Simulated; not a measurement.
## Electronic structure of FNSi2 in real space

Input file:

```
crystal:
  periodic: [false, false, false]
  atoms:
    - {symbol: F, position_ang: [-0.350199, 0.170607, -1.695965]}
    - {symbol: N, position_ang: [1.442366, -1.143050, -0.346555]}
    - {symbol: Si, position_ang: [-0.179742, -0.573960, -0.241804]}
    - {symbol: Si, position_ang: [2.907862, -1.736801, -0.270966]}
basis:
  gaussian:
    orbitals: def2-TZVPD
hamiltonian:
  xc: pbe0
output: {forces: true, orbitals: {seedname: orbitals}}
```

Launched as:

```sh
dft run input.yaml --threads 1 --pin off --max-ram 2610MiB --events-out events.jsonl --progress --plain --runs-dir runs
```

Geometry: B3LYP-D3(BJ)/6-311G**.

All numbers below come from isolated molecule in a Gaussian basis; Kohn-Sham density functional theory, functional PBE0.

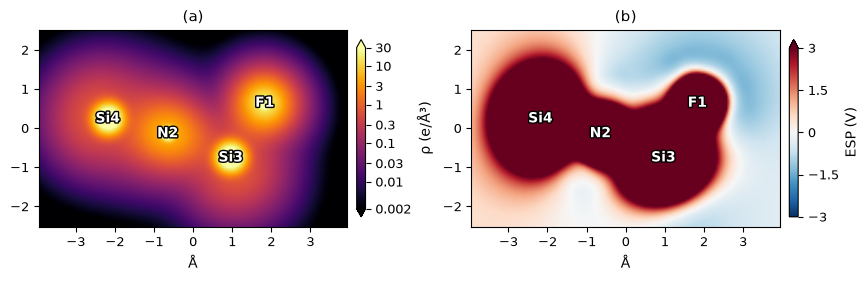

Figure 1. (a) electron density; (b) molecular electrostatic potential on the molecular plane.

### Read the bonding off the picture.

- The plane passes through F, N and Si nuclei.
- Si–N (1.58 Å): ρ at the midpoint is about 1.4 e/Å³.
- Si–F (1.64 Å): ρ is about 1 e/Å³ halfway.
- Si–N (1.72 Å): ρ at the midpoint is about 1.1 e/Å³.
- In this plane, outside the dense part of the molecule, the potential is most negative (−1.4 V) near F1.

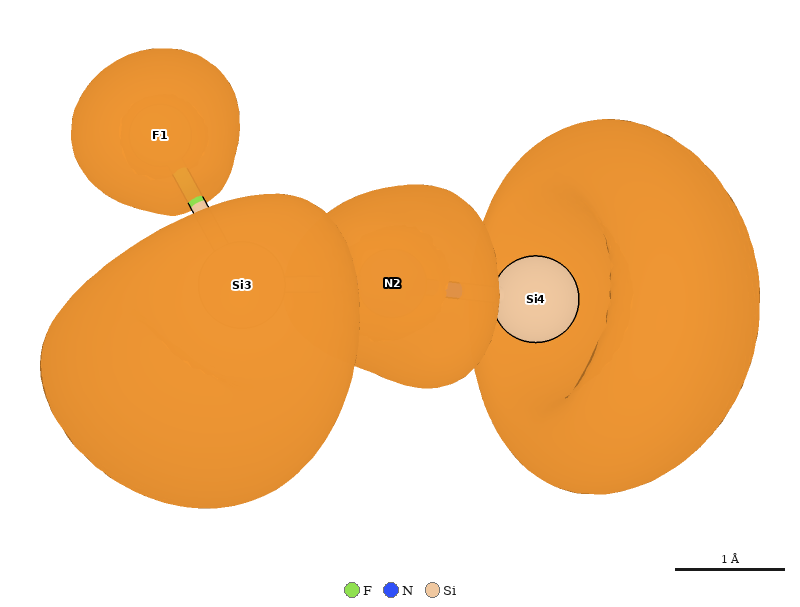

Figure 2. Isosurface of the electron localisation function at 0.75 (orange), seen at an oblique angle. Only the valence region is drawn (cores and ρ < 0.01 e/Å³ removed).

### Identify the bonds, lone pairs and shells in this picture.

The ELF exceeds this value in one region on N in which the atom's valence shell and bonds are merged, two lobes on Si, pointing away from the bonds (lone pairs) and one region wrapped around F (its lone pairs, merged into a ring or cap). Along the contacts the grid gives the following. Si–N (1.58 Å): the ELF peaks at about 0.85 between the atoms, as expected for a short, strongly polar bond. Si–F (1.64 Å): the ELF peaks at about 0.85 in the valence shell of F, 0.6 Å from its nucleus, and is about 0.50 at the midpoint.

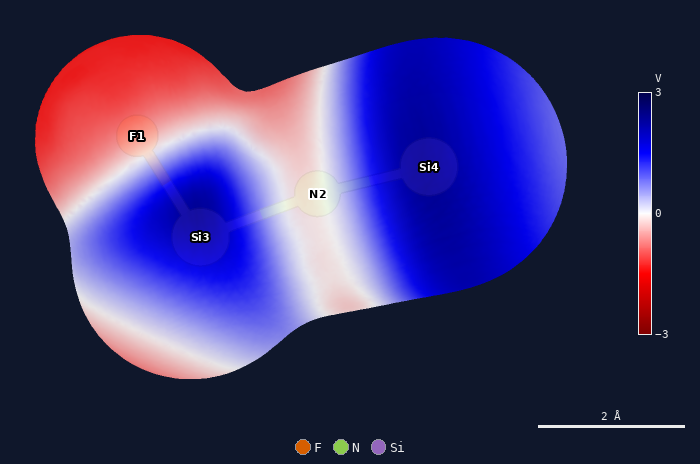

Figure 3. The electrostatic potential painted on the density surface at 0.004 e/bohr³, seen across its widest extent; red is negative and blue positive.

### Where is the surface potential most negative and most positive?

The most negative region (about −1.3 V, or −30 kcal/mol for a unit charge) lies over F1, the most positive (about +2.3 V, or +53 kcal/mol for a unit charge) over Si3 and Si4.

### What dipole moment does the calculation give?

Its dipole moment is 3.31 D.

The run behind this (4 atoms in its input) took 5.4 s on one thread of Arm Neoverse V2. The host was shared, and the program was a development build.
